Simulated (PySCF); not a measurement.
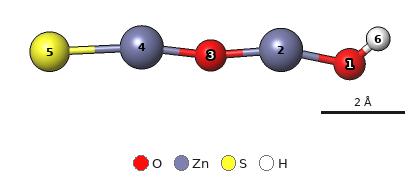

Fig. 1: The structure as given in the input (ball-and-stick view, seen at a tilt; atoms are numbered from 1 in the order of the input). Sticks mark near contacts. Bond lengths as drawn: H–O 0.97 Å, O–Zn 1.69 to 1.71 Å and S–Zn 2.24 Å.

# Zn$_{2}$HSO$_{2}$: geometry relaxation

The run: geometry relaxation of Zn$_{2}$HSO$_{2}$, multiplicity 2. Method and program: PBE0-D3(BJ)/def2-SVP geometry optimisation, gas phase (PySCF 2.14.0).

### Input file
```
{"job": {"xc": "PBE0", "basis": "def2-SVP", "d3": "d3bj", "grid": 2, "kind": "geom", "shake": 0.01}, "charge": 0, "multiplicity": 2}
O      1.842387     1.565746    -1.415606
Zn     0.623741     0.600332    -0.703989
O     -0.288478    -0.292160     0.436932
Zn    -1.384633    -1.257563     1.285866
S     -2.596549    -2.465614     2.725159
H      1.824573     1.817253    -2.351451
```

The first line tells a small driver script what to run in PySCF; the rest is the geometry in Å.

Run on 1 CPU thread, shared host.

Launch command:
```bash
OMP_NUM_THREADS=1 python <driver script> task.json out
```

### What the program printed
```
step   0  E = -4106.50831502  max force = 0.026492
step   1  E = -4106.51339105  max force = 0.005133
step   2  E = -4106.51415595  max force = 0.001996
step   3  E = -4106.51473320  max force = 0.002186
step   4  E = -4106.51491614  max force = 0.001791
step   5  E = -4106.51501265  max force = 0.001612
step   6  E = -4106.51505035  max force = 0.001966
step   7  E = -4106.51518215  max force = 0.004184
step   8  E = -4106.51534915  max force = 0.003336
step   9  E = -4106.51589631  max force = 0.001346
step  10  E = -4106.51595287  max force = 0.001980
step  11  E = -4106.51606915  max force = 0.000796
step  12  E = -4106.51609208  max force = 0.000590
step  13  E = -4106.51609007  max force = 0.000372
step  14  E = -4106.51609570  max force = 0.000328
optimisation converged
```

### Trajectory as extended XYZ (Å, eV, eV/Å), 15 frames, from step=0 to step=14
```
6
Properties=species:S:1:pos:R:3:forces:R:3 step=0 energy=-111743.78295
O     1.8424    1.5657   -1.4156    1.0045   0.9879  -1.2624
Zn    0.6237    0.6003   -0.7040   -0.4017  -0.3776   0.4092
O    -0.2885   -0.2922    0.4369    0.3018   0.3481  -0.4183
Zn   -1.3846   -1.2576    1.2859   -1.2046  -1.1809   1.3623
S    -2.5966   -2.4656    2.7252    0.3577   0.3966  -0.5835
H     1.8246    1.8173   -2.3514   -0.0576  -0.1741   0.4926
6
Properties=species:S:1:pos:R:3:forces:R:3 step=1 energy=-111743.92108
O     1.8821    1.6169   -1.4856   -0.0304  -0.0346   0.0722
Zn    0.6835    0.6236   -0.6411    0.1356   0.0436   0.1018
O    -0.2487   -0.2840    0.5147   -0.1321  -0.0535  -0.0691
Zn   -1.3857   -1.2856    1.3726   -0.0415  -0.0706   0.1656
S    -2.6985   -2.5074    2.6389    0.2048   0.1984  -0.2640
H     1.7883    1.8045   -2.4226   -0.1364  -0.0833  -0.0066
6
Properties=species:S:1:pos:R:3:forces:R:3 step=2 energy=-111743.94189
O     1.8741    1.6178   -1.4920    0.0440   0.0372  -0.0145
Zn    0.7088    0.6343   -0.6036    0.0652   0.0032   0.1026
O    -0.2237   -0.2711    0.5463   -0.0685  -0.0188  -0.0558
Zn   -1.3675   -1.2751    1.3792   -0.0021  -0.0277   0.0839
S    -2.7010   -2.5027    2.5768    0.0494   0.0539  -0.0914
H     1.7303    1.7648   -2.4299   -0.0880  -0.0479  -0.0248
6
Properties=species:S:1:pos:R:3:forces:R:3 step=3 energy=-111743.95760
O     1.8556    1.6238   -1.5223    0.0566   0.0725  -0.0884
Zn    0.7588    0.6558   -0.5401   -0.0045  -0.0346   0.0674
O    -0.1714   -0.2480    0.6074    0.0199   0.0290  -0.0055
Zn   -1.3303   -1.2588    1.4005    0.0542   0.0336  -0.0198
S    -2.7135   -2.5015    2.4833   -0.1124  -0.0950   0.0642
H     1.6218    1.6966   -2.4519   -0.0138  -0.0056  -0.0179
6
Properties=species:S:1:pos:R:3:forces:R:3 step=4 energy=-111743.96258
O     1.8394    1.6319   -1.5468    0.0263   0.0445  -0.0577
Zn    0.7873    0.6702   -0.5069   -0.0217  -0.0311   0.0179
O    -0.1368   -0.2336    0.6461    0.0436   0.0347   0.0363
Zn   -1.3062   -1.2511    1.4166    0.0335   0.0232  -0.0358
S    -2.7269   -2.5088    2.4360   -0.0921  -0.0789   0.0500
H     1.5642    1.6594   -2.4681    0.0104   0.0075  -0.0107
6
Properties=species:S:1:pos:R:3:forces:R:3 step=5 energy=-111743.96521
O     1.8181    1.6447   -1.5695   -0.0098  -0.0009  -0.0001
Zn    0.8141    0.6874   -0.4723   -0.0331  -0.0167  -0.0514
O    -0.0977   -0.2166    0.6927    0.0500   0.0307   0.0829
Zn   -1.2811   -1.2455    1.4320   -0.0171  -0.0104  -0.0381
S    -2.7465   -2.5250    2.3765   -0.0100  -0.0144   0.0020
H     1.5142    1.6230   -2.4825    0.0200   0.0117   0.0046
6
Properties=species:S:1:pos:R:3:forces:R:3 step=6 energy=-111743.96623
O     1.8037    1.6532   -1.5769   -0.0226  -0.0205   0.0337
Zn    0.8224    0.6982   -0.4541   -0.0357  -0.0110  -0.0837
O    -0.0770   -0.2042    0.7236    0.0498   0.0326   0.1011
Zn   -1.2688   -1.2437    1.4377   -0.0407  -0.0278  -0.0424
S    -2.7551   -2.5409    2.3342    0.0333   0.0177  -0.0163
H     1.4957    1.6054   -2.4876    0.0159   0.0091   0.0076
6
Properties=species:S:1:pos:R:3:forces:R:3 step=7 energy=-111743.96982
O     1.7129    1.6875   -1.6027   -0.0591  -0.0850   0.1665
Zn    0.8445    0.7533   -0.3639   -0.0368   0.0048  -0.2152
O     0.0229   -0.1320    0.8897    0.0602   0.0452   0.1345
Zn   -1.2036   -1.2306    1.4577   -0.1339  -0.1035  -0.0786
S    -2.7632   -2.6185    2.0939    0.1667   0.1423  -0.0220
H     1.4075    1.5083   -2.4978    0.0029  -0.0038   0.0148
6
Properties=species:S:1:pos:R:3:forces:R:3 step=8 energy=-111743.97436
O     1.7111    1.6867   -1.5973   -0.0432  -0.0615   0.1435
Zn    0.8306    0.7486   -0.3731   -0.0289  -0.0033  -0.1715
O     0.0206   -0.1297    0.8936    0.0420   0.0368   0.1140
Zn   -1.2076   -1.2318    1.4532   -0.1116  -0.0873  -0.0719
S    -2.7596   -2.6206    2.1006    0.1505   0.1285  -0.0216
H     1.4260    1.5148   -2.5000   -0.0088  -0.0132   0.0076
6
Properties=species:S:1:pos:R:3:forces:R:3 step=9 energy=-111743.98925
O     1.6285    1.6846   -1.5915    0.0179   0.0369   0.0129
Zn    0.7757    0.7496   -0.3583    0.0321  -0.0049  -0.0224
O     0.0784   -0.0693    1.0153   -0.0256  -0.0110   0.0692
Zn   -1.1738   -1.2132    1.4353   -0.0429  -0.0346  -0.0345
S    -2.7198   -2.6383    1.9795    0.0464   0.0461  -0.0062
H     1.4320    1.4546   -2.5035   -0.0280  -0.0325  -0.0189
6
Properties=species:S:1:pos:R:3:forces:R:3 step=10 energy=-111743.99079
O     1.4958    1.6709   -1.5991    0.0127   0.0481  -0.0165
Zn    0.7559    0.7665   -0.2755    0.1018   0.0514  -0.0020
O     0.1820    0.0108    1.1962   -0.0668  -0.0318   0.0142
Zn   -1.0945   -1.1702    1.4210   -0.0576  -0.0504   0.0232
S    -2.6671   -2.6355    1.7179    0.0340   0.0206  -0.0015
H     1.3489    1.3255   -2.4836   -0.0241  -0.0379  -0.0174
6
Properties=species:S:1:pos:R:3:forces:R:3 step=11 energy=-111743.99395
O     1.5666    1.6797   -1.6010    0.0098   0.0176  -0.0096
Zn    0.7842    0.7667   -0.3058    0.0150  -0.0068   0.0032
O     0.1331   -0.0280    1.1097   -0.0084   0.0047   0.0409
Zn   -1.1345   -1.1910    1.4304   -0.0162  -0.0069  -0.0345
S    -2.6977   -2.6365    1.8358    0.0094   0.0046   0.0000
H     1.3693    1.3770   -2.4921   -0.0095  -0.0131   0.0001
6
Properties=species:S:1:pos:R:3:forces:R:3 step=12 energy=-111743.99458
O     1.5359    1.6754   -1.6039    0.0057   0.0080  -0.0103
Zn    0.7900    0.7774   -0.2763    0.0061  -0.0100   0.0089
O     0.1576   -0.0062    1.1565   -0.0073   0.0125   0.0188
Zn   -1.1156   -1.1784    1.4256   -0.0033   0.0009  -0.0303
S    -2.6832   -2.6359    1.7564   -0.0003  -0.0081   0.0080
H     1.3363    1.3357   -2.4815   -0.0009  -0.0033   0.0049
6
Properties=species:S:1:pos:R:3:forces:R:3 step=13 energy=-111743.99452
O     1.5258    1.6730   -1.6029    0.0020   0.0036  -0.0038
Zn    0.7900    0.7832   -0.2636    0.0094  -0.0072   0.0081
O     0.1628    0.0061    1.1762   -0.0129   0.0134   0.0035
Zn   -1.1113   -1.1723    1.4189    0.0016  -0.0017  -0.0191
S    -2.6741   -2.6405    1.7235   -0.0016  -0.0069   0.0083
H     1.3277    1.3185   -2.4751    0.0015  -0.0012   0.0030
6
Properties=species:S:1:pos:R:3:forces:R:3 step=14 energy=-111743.99468
O     1.5309    1.6723   -1.6002   -0.0008  -0.0004   0.0032
Zn    0.7901    0.7864   -0.2607    0.0100  -0.0067   0.0051
O     0.1559    0.0112    1.1773   -0.0169   0.0139  -0.0030
Zn   -1.1166   -1.1708    1.4120    0.0062  -0.0045  -0.0098
S    -2.6713   -2.6474    1.7201   -0.0013  -0.0022   0.0031
H     1.3320    1.3162   -2.4716    0.0027   0.0000   0.0013
```

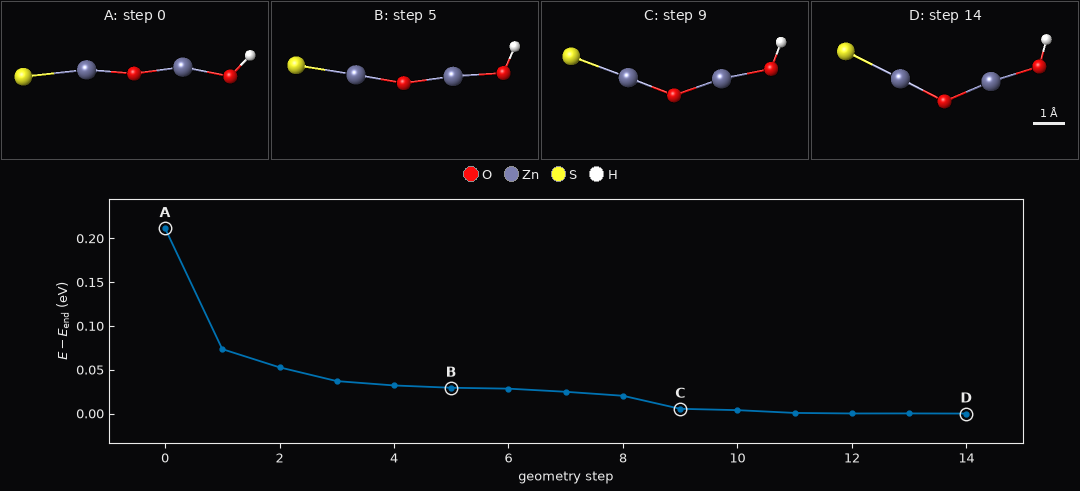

Fig. 2: Frames of the relaxation (ball-and-stick view, seen at a tilt) above the curves, on which the letters mark them (steps are counted from 0).

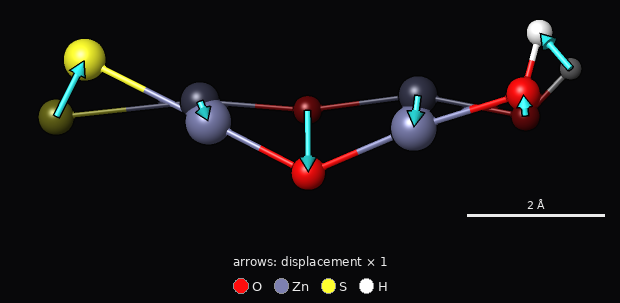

Fig. 3: Start (faint) and end (solid) with the displacements as teal arrows, at true length (ball-and-stick view, seen at a tilt). The two geometries are laid on each other by the best rigid fit. The largest move after the best rigid fit is that of S5, 0.94 Å. Largest moves by element: S 0.94 Å, O 0.93 Å, H 0.76 Å, Zn 0.49 Å. Among the contacts that change: Zn4–S5 2.236 → 2.166 Å, O3–Zn4 1.689 → 1.753 Å, O1–Zn2 1.710 → 1.769 Å, Zn2–O3 1.712 → 1.752 Å. Among the angles that change: Zn2–O3–Zn4 168.1° → 132.1°, O1–Zn2–O3 162.1° → 174.1°, O3–Zn4–S5 169.7° → 179.2°. After 14 geometry steps the energy has fallen by 0.212 eV. Largest force component: 1.4 eV/Å at the start, 0.017 eV/Å at the end. (Atoms are counted from 1 in the order of the input.)

### Summary

```json
{"quantity": "outcome", "value": "converged"}
{"quantity": "total energy", "value": "−4106.516096 hartree"}
{"quantity": "⟨S²⟩", "value": "0.753"}
{"quantity": "dipole moment", "value": "1.33 D"}
{"quantity": "point group", "value": "C1"}
{"quantity": "wall time", "value": "4.8 min"}
{"quantity": "peak memory", "value": "0.51 GiB"}
```

Hardware: one thread of Arm Neoverse V1. The machine was shared with other jobs.
